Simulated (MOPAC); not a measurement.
Run report: Cl$_{2}$, geometry relaxation

System: Cl$_{2}$, SMILES ClCl.
Method: PM6-DH2X, closed shell, dispersion DH2X (MOPAC 23.2.5).

The atoms were displaced at random from an optimised geometry.

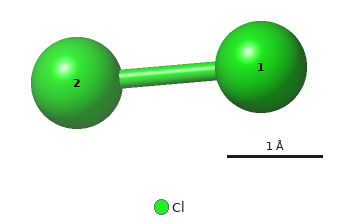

**Figure 1.** The starting structure (ball-and-stick view, seen at a tilt; atoms are numbered from 1 in the order of the input). Bond lengths as drawn: Cl–Cl 1.98 Å.

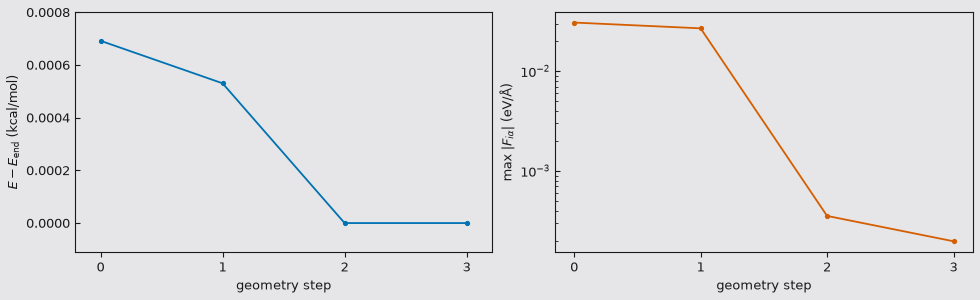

**Figure 2.** Progress of the relaxation, step by step (steps are counted from 0). The atoms keep their places after the best rigid fit (all moves are under 0.005 Å). After 3 geometry steps the energy has fallen by next to nothing (0.0 kcal/mol). The largest force component goes from 0.031 to 0.0002 eV/Å.

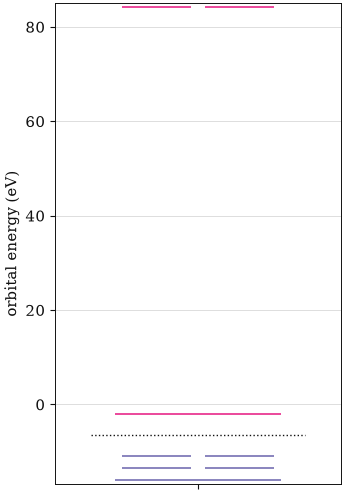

**Figure 3.** Orbital energies near the frontier; the dotted line parts filled from empty levels, and levels within 0.02 eV of each other stand side by side. Highest filled −10.88 eV, lowest empty −2.12 eV, 8.76 eV apart.

The input and output of the run follow.

### Input file (input.mop)
```
PM6-DH2X GNORM=0.01 CHARGE=0 CYCLES=300 DISP PRECISE GRADIENTS THREADS=1 AUX(PRECISION=6)
Cl2, PM6-DH2X

Cl     0.840812 +1    -0.291573 +1     0.429000 +1
Cl    -0.835684 +1     0.298089 +1    -0.440435 +1
```

Run as:
```bash
mopac input.mop
```

### What the program printed
```
MOPAC v23.2.5
PM6-DH2X CALCULATION RESULTS

 *  PM6-DH2X   - CORRECT DISPERSION, HALOGEN AND HYDROGEN BOND TERMS USING PM6-DH2X
 *
 *
 *
 *                 CHARGE ON SYSTEM = 0
 *
 *
 *
 *  PRECISE    - TIGHTER CRITERIA TO BE USED
 *  THREADS=1  - MULTI-THREADING NOT USED
 *  CYCLES=    - DO A MAXIMUM OF 300 STEPS
 *  GNORM      - EXIT WHEN GRADIENT NORM DROPS BELOW 0.010
 *  AUX        - OUTPUT AUXILIARY INFORMATION
 *  GRADIENTS  - ALL GRADIENTS TO BE PRINTED
 *  DISP       - PRINT DISPERSION AND HYDROGEN BOND ENERGIES
PM6-DH2X GNORM=0.01 CHARGE=0 CYCLES=300 DISP PRECISE GRADIENTS THREADS=1 AUX(PRECISION=6)
 Cl2, PM6-DH2X

   ATOM   CHEMICAL          X               Y               Z
  NUMBER   SYMBOL      (ANGSTROMS)     (ANGSTROMS)     (ANGSTROMS)

     1      Cl          0.84081200  *  -0.29157300  *   0.42900000  *
     2      Cl         -0.83568400  *   0.29808900  *  -0.44043500  *

          CARTESIAN COORDINATES

    NO.       ATOM           X           Y           Z

     1        Cl          0.8408     -0.2916      0.4290
     2        Cl         -0.8357      0.2981     -0.4404

           Empirical Formula: Cl2  =     2 atoms

      MOLECULAR POINT GROUP   :   D*h

      RHF CALCULATION, NO. OF DOUBLY OCCUPIED LEVELS = 7

          Geometry optimization using EF

          DIAGONAL MATRIX USED AS START HESSIAN

 CYCLE:     1 TIME:   0.000 TIME LEFT:  2.00D  GRAD.:     1.185 HEAT:-0.4167035
 CYCLE:     2 TIME:   0.008 TIME LEFT:  2.00D  GRAD.:     1.030 HEAT:-0.4168626
 CYCLE:     3 TIME:   0.000 TIME LEFT:  2.00D  GRAD.:     0.015 HEAT:-0.4173973
 CYCLE:     4 TIME:   0.000 TIME LEFT:  2.00D  GRAD.:     0.008 HEAT:-0.4173974

     GRADIENT =  0.00815 IS LESS THAN CUTOFF =  0.01000

 -------------------------------------------------------------------------------
 PM6-DH2X GNORM=0.01 CHARGE=0 CYCLES=300 DISP PRECISE GRADIENTS THREADS=1 AUX(PRECISION=6)
 Cl2, PM6-DH2X

     GEOMETRY OPTIMISED USING EIGENVECTOR FOLLOWING (EF).
     SCF FIELD WAS ACHIEVED

                              PM6-DH2X CALCULATION

          FINAL HEAT OF FORMATION =         -0.41740 KCAL/MOL =      -1.74639 KJ/MOL

          TOTAL ENERGY            =     -11722.85262 KCAL/MOL = ELECTRONIC ENERGY + CORE-CORE REPULSION
          ENERGY OF ATOMS         =      11722.43752 KCAL/MOL
                              SUM =         -0.41509 KCAL/MOL
          DISPERSION ENERGY       =         -0.00231 KCAL/MOL
                              SUM =         -0.41740 KCAL/MOL = FINAL HEAT OF FORMATION

          TOTAL ENERGY            =       -508.35100 EV
          ELECTRONIC ENERGY       =       -811.75742 EV
          CORE-CORE REPULSION     =        303.40642 EV
          COSMO AREA              =         77.58 SQUARE ANGSTROMS
          COSMO VOLUME            =         60.51 CUBIC ANGSTROMS

          GRADIENT NORM           =          0.00815          =       0.00577 PER ATOM
          IONIZATION POTENTIAL    =         10.880757 EV
          HOMO LUMO ENERGIES (EV) =        -10.881 -2.124
          NO. OF FILLED LEVELS    =          7
          MOLECULAR WEIGHT        =         70.9060         POINT GROUP:  D*h

          MOLECULAR DIMENSIONS (Angstroms)

            Atom       Atom       Distance
           Cl     2   Cl     1     1.98010
           Cl     2   Cl     1     0.00000
           Cl     1   Cl     2     0.00000

          SCF CALCULATIONS        =          5

          WALL-CLOCK TIME         =      0.023 SECONDS
          COMPUTATION TIME        =      0.018 SECONDS

       FINAL  POINT  AND  DERIVATIVES

   PARAMETER     ATOM    TYPE            VALUE        GRADIENT
      1          1 Cl    CARTESIAN X     0.841187     -0.004532  KCAL/ANGSTROM
      2          1 Cl    CARTESIAN Y    -0.291837      0.001440  KCAL/ANGSTROM
      3          1 Cl    CARTESIAN Z     0.429973     -0.003262  KCAL/ANGSTROM
      4          2 Cl    CARTESIAN X    -0.836059      0.004531  KCAL/ANGSTROM
      5          2 Cl    CARTESIAN Y     0.298353     -0.001440  KCAL/ANGSTROM
      6          2 Cl    CARTESIAN Z    -0.441408      0.003262  KCAL/ANGSTROM

   ATOM   CHEMICAL          X               Y               Z
  NUMBER   SYMBOL      (ANGSTROMS)     (ANGSTROMS)     (ANGSTROMS)

     1      Cl          0.84118708  *  -0.29183684  *   0.42997292  *
     2      Cl         -0.83605908  *   0.29835284  *  -0.44140792  *

                             CARTESIAN COORDINATES

   1   Cl        0.841187083    -0.291836835     0.429972925
   2   Cl       -0.836059083     0.298352835    -0.441407924

           Empirical Formula: Cl2  =     2 atoms

      MOLECULAR POINT GROUP   :   D*h

                  EIGENVALUES
 -27.43699 -25.47276 -16.04676 -13.43832 -13.43832 -10.88076 -10.88076  -2.12389
  84.19419  84.19419  85.19551  85.70121  85.70121  85.79640  87.37119  87.37119
  87.67027  87.67027

              NET ATOMIC CHARGES AND DIPOLE CONTRIBUTIONS

  ATOM NO.   TYPE          CHARGE      No. of ELECS.   s-Pop       p-Pop       d-Pop
    1         Cl          -0.000000        7.0000     1.99384     5.00130     0.00487
    2         Cl           0.000000        7.0000     1.99384     5.00130     0.00487
 DIPOLE           X         Y         Z       TOTAL
 POINT-CHG.    -0.000     0.000    -0.000     0.000
 HYBRID         0.000    -0.000     0.000     0.000
 SUM           -0.000     0.000    -0.000     0.000

          ATOMIC ORBITAL ELECTRON POPULATIONS

     Atom    s        px        py        pz      x^2-y^2     xz        z^2       yz        xy
    1 Cl   1.99384   1.28542   1.91001   1.80587   0.00113   0.00120   0.00087   0.00044   0.00122
    2 Cl   1.99384   1.28542   1.91001   1.80587   0.00113   0.00120   0.00087   0.00044   0.00122

 *                    *
 * JOB ENDED NORMALLY *
 *                    *

 TOTAL JOB TIME:             0.02 SECONDS

 == MOPAC DONE ==
```

### Trajectory as extended XYZ (Å, eV, eV/Å), 4 frames, from step=0 to step=3
```
2
Properties=species:S:1:pos:R:3:forces:R:3 step=0 energy=-0.01807
Cl    0.8408   -0.2916    0.4290    0.0308  -0.0108   0.0160
Cl   -0.8357    0.2981   -0.4404   -0.0308   0.0108  -0.0160
2
Properties=species:S:1:pos:R:3:forces:R:3 step=1 energy=-0.01808
Cl    0.8415   -0.2921    0.4308   -0.0269   0.0094  -0.0135
Cl   -0.8364    0.2986   -0.4423    0.0269  -0.0094   0.0135
2
Properties=species:S:1:pos:R:3:forces:R:3 step=2 energy=-0.01810
Cl    0.8412   -0.2918    0.4300   -0.0003   0.0001  -0.0004
Cl   -0.8361    0.2984   -0.4414    0.0003  -0.0001   0.0004
2
Properties=species:S:1:pos:R:3:forces:R:3 step=3 energy=-0.01810
Cl    0.8412   -0.2918    0.4300    0.0002  -0.0001   0.0001
Cl   -0.8361    0.2984   -0.4414   -0.0002   0.0001  -0.0001
```

### Results in brief

```tsv
quantity	value
outcome	converged
total energy	−18.681555 hartree
dispersion energy	−0.000004 hartree
heat of formation	−0.42 kcal/mol
basis functions	18
largest force	0.000 eV/Å
HOMO	−10.88 eV
LUMO	−2.12 eV
dipole moment	0.00 D
hardware	1 thread of Arm Neoverse N1, 98 GiB of memory available, shared host
peak memory	0.072 GiB
```

### Notes

MOPAC's energies along a path are heats of formation.
